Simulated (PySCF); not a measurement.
**Run report: C2H5F3NSi, EPR calculation**

The run: EPR calculation of C2H5F3NSi, multiplicity 2. Method and program: UKS B3LYP, pcH-1 on C F H N Si, non-relativistic, mean-field spin-orbit, GIAO (PySCF 2.14.0).

It belongs to a series of runs on one base structure; here: H removed from sp3 C.

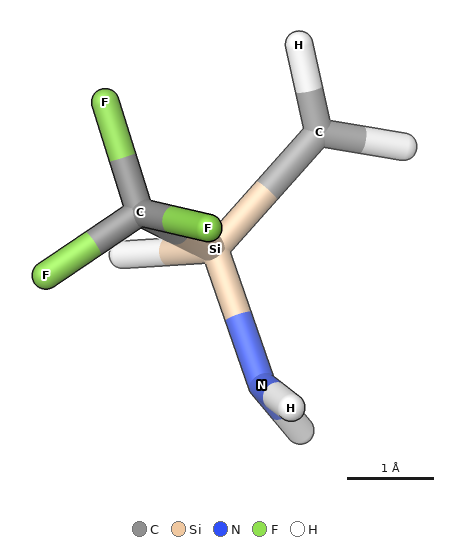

*The structure as given in the input (stick view, seen at a tilt).*

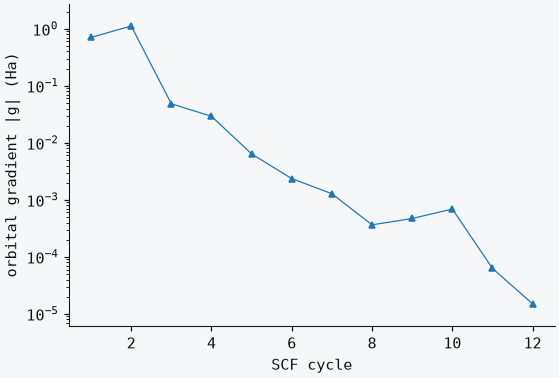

*Convergence of the self-consistent field: orbital gradient |g| against the SCF cycle.*

All cycles printed in the log are drawn one after another.

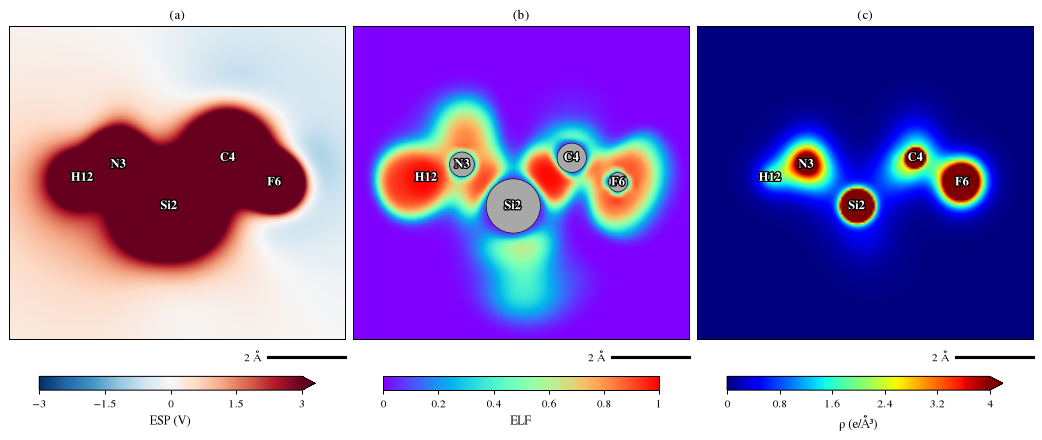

*(a) electrostatic potential; (b) ELF; (c) total electron density on the plane of atoms Si2, C4 and F6. Grey discs, where drawn, cover atomic cores.*

Atoms in the plane: Si, N, C, F and H. C–Si (1.95 Å): ρ is about 0.92 e/Å³ halfway; the ELF peaks at about 1 between the atoms (a covalent bond).

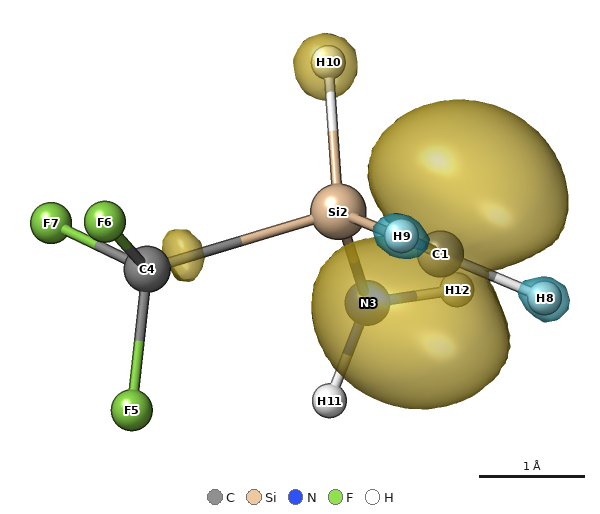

*Isosurfaces of the spin density at +0.03 (yellow) and −0.03 e/Å³ (cyan), seen from the side.*

The unpaired spin (1 electron) lies mostly on C1 (about 0.7) and Si2 (about 0.1), in electrons by Hirshfeld's partition.

These pictures come from the run below.

Input:
```
{"job": {"kind": "epr", "basis": "pcH-1"}, "charge": 0, "multiplicity": 2}
C     -0.204938     1.773675     0.525929
Si     0.321871     0.305227    -0.457825
N      1.677495    -0.615802     0.041443
C     -1.128414    -0.980036    -0.220103
F     -1.160161    -1.509169     1.023773
F     -2.345074    -0.431685    -0.417912
F     -1.054319    -2.028129    -1.062315
H      0.481308     2.349776     1.122641
H     -1.220772     2.130409     0.542384
H      0.415798     0.514255    -1.902226
H      1.610236    -1.267428     0.807436
H      2.608168    -0.241778    -0.029250
```

The first line tells a small driver script what to run in PySCF; the rest is the geometry in Å.

Run as:
```bash
OMP_NUM_THREADS=1 python <driver script> task.json out
```

What the program printed:
```
UKS, coarse grid
  cycle   1  E = -722.84368190  |g| = 7.06e-01
  cycle   2  E = -722.61624665  |g| = 1.12e+00
  cycle   3  E = -723.00869587  |g| = 4.84e-02
  cycle   4  E = -723.00939929  |g| = 2.92e-02
  cycle   5  E = -723.00978320  |g| = 6.38e-03
  cycle   6  E = -723.00980308  |g| = 2.36e-03
  cycle   7  E = -723.00980526  |g| = 1.28e-03
  cycle   8  E = -723.00980605  |g| = 3.64e-04
UKS, final grid
  cycle   1  E = -723.00983139  |g| = 4.71e-04
  cycle   2  E = -723.00983132  |g| = 6.90e-04
  cycle   3  E = -723.00983146  |g| = 6.28e-05
  cycle   4  E = -723.00983146  |g| = 1.50e-05
E = -723.00983146 Eh   <S^2> = 0.7531 (exact 0.7500)
g shifts (ppm)      1          2          3
  rmc          -125       -125       -125
  gc              6         31         25
  oz_so          79        631        826
  total         -40        537        725
hyperfine (MHz)  atom isotope    a_iso     a_fc   dipolar eigenvalues
    0   13C      80.69      80.80    -76.20    -75.85    152.05
    1  29Si      49.34      49.41     -1.76      0.03      1.73
    2   14N       0.57       0.57     -0.42     -0.29      0.71
    3   13C      29.80      29.80     -2.44     -1.79      4.24
    4   19F      -3.29      -3.31     -3.50     -0.85      4.35
    5   19F       0.31       0.28     -5.75     -1.83      7.58
    6   19F       3.84       3.80     -6.56     -6.55     13.11
    7    1H     -58.27     -58.28    -36.96     -0.88     37.84
    8    1H     -58.27     -58.28    -36.79     -0.99     37.78
    9    1H      64.77      64.77     -3.64     -1.26      4.90
   10    1H      -0.84      -0.84     -1.87     -1.64      3.50
   11    1H      -0.66      -0.66     -1.68     -1.49      3.17
```

Results in brief:

```tsv
quantity	value
outcome	converged
total energy	−723.009831 hartree
⟨S²⟩	0.753
isotropic g	2.0027
hardware	1 CPU thread, shared host
wall time	59 s
peak memory	0.9 GiB
```

Hardware used: one thread of Arm Neoverse V2. The machine was shared with other jobs.
